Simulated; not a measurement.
# Static equation of state of random alloy of the diamond Si-Ge line, x = 0.75 (64 atoms)

The cell holds 64 atoms: 48 Ge and 16 Si. Cell: a = 11.358 Å, b = 11.360 Å, c = 11.355 Å, α = 90.0°, β = 90.0°, γ = 90.0°. It derives from Si and Ge. The starting structure: Diamond Si-Ge: 64 atoms, 48 of 64 Si sites given to Ge at random, cell and internal coordinates interpolated linearly between the end members (Vegard's rule); not relaxed, displaced by a Gaussian of 0.02 Å. Lattice constants are starting values near those of PBE.

Calculated with an electronic-structure code: Kohn-Sham DFT, PBE, PAW (set soft_2), plane waves; cutoff 420 eV, Γ point, fixed occupations. Cell and atoms were relaxed first, to V0 = 22.894 Å³ an atom at a residual P0 = 0.001 GPa. The cell was then scaled evenly, and the atoms were relaxed at each volume.

```
volume (Å³/atom)  pressure (GPa)
          20.604           9.371
          21.520               ?
          22.207           2.289
          23.581          -1.932
```

**Question.** Fit the third-order Birch–Murnaghan equation to the rows given and interpolate to the withheld row.

Worked fit:

Take the Eulerian strain f = ½[(V0/V)^(2/3) − 1] and the normalised pressure F = (P − P0) / [3f(1 + 2f)^(5/2)]. The third-order Birch–Murnaghan equation is then the line F = B0 + (3/2)B0(B′ − 4) f, so u = f and v = F.

| u = f | v = F (GPa) |
| --- | --- |
| 0.0363827 | 72.0234 |
| 0.0102571 | 70.6684 |
| -0.00975659 | 69.3725 |

With n = 3: mean u = 0.0122944, mean v = 70.6881, Σ(u − ū)² = 0.0010706, Σ(u − ū)(v − v̄) = 0.061215. Slope b = 0.061215 / 0.0010706 = 57.176; intercept a = v̄ − b ū = 69.985.

So B0 = a = 70.0 GPa and B′ = 4 + 2b/(3a) = 4.54. At the withheld volume f = 0.02106, F = a + b f = 71.19 GPa, and P = P0 + 3f(1 + 2f)^(5/2) F.

Prediction at 21.520: 4.986 GPa. The run gave 4.992 GPa, so the fit is low by 0.0052 GPa (0.10 % of the value).

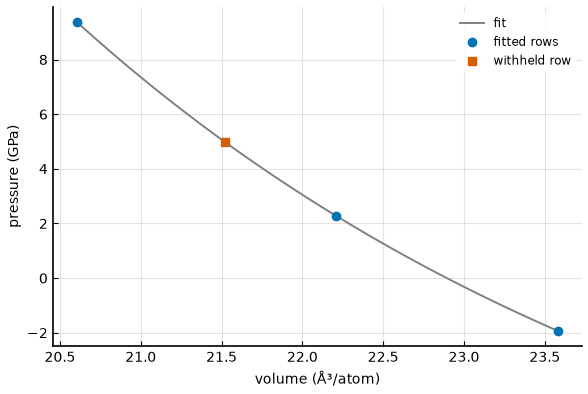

The fit, the rows that it rests on and the withheld row.

B′ = 4.5 lies in the range of 3 to 6 that is common for dense crystals. Among the rows given, the largest miss of the fit is at 20.604, by 0.0055 GPa (0.048 % of the range of the table).

Limits: Static cells at zero temperature; the cell shape is held. The program notes that the SCF threshold of these relaxations is loose for the stress. Only the Γ point is sampled, in a cell whose shortest periodic width is 11 Å.

Measured cost of this study's runs, whether or not they are used above (PBE, SiGe3, 64 atoms, k-mesh 1×1×1, cutoff 420 eV), all on 4 threads of Arm Neoverse V1, shared host:

| run | runs | wall time |
| --- | --- | --- |
| SCF and DOS | 1 | 29 s |
| relaxation of atoms | 4 | 36 to 37 s each |

[Logs are printed without paths, hosts, clocks, repeated set-up lines and the standing remarks that a program may print on its own settings, such as how far it seeks lower states.]

[Hosts, paths, dates, database ids (printed as entryN), source tags and the programs' standing remarks are cut or masked in the printed files.]
